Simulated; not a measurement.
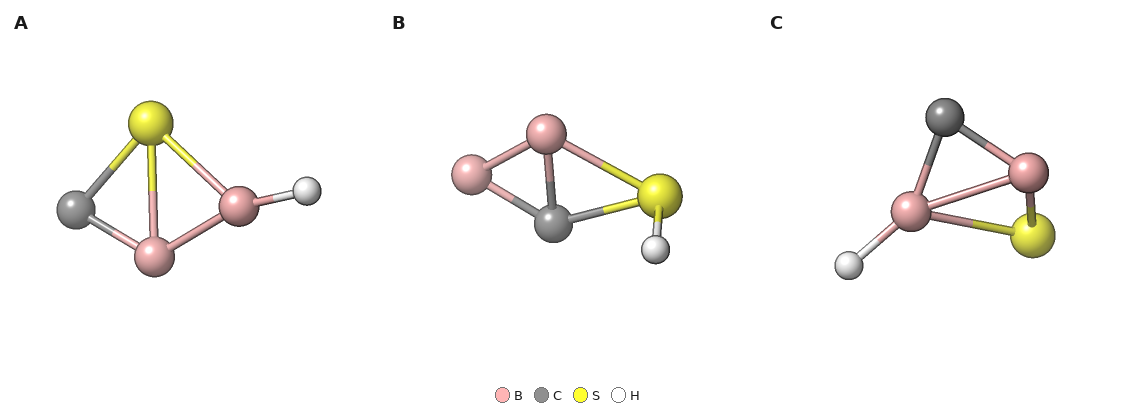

3 stationary structures of one formula. The species has charge +1 and is a spin singlet. Geometries: PBE0-D4/def2-TZVP. Electronic energies: PBE0-D4/def2-TZVPP, without zero-point energy. No frequency run is at hand to confirm each as a minimum.

Rank them by energy, lowest first.

C is lowest (C1); A lies 8.9 kcal/mol above it (Cs), B lies 23.1 kcal/mol above it (C1).

Run times: 3 timed runs behind this (PBE0-D4/def2-TZVPP; inputs of 5 atoms) took 1.8 to 1.9 s of wall time each, on 2 threads of Arm Neoverse V2. The hosts were shared, and the program was a development build.
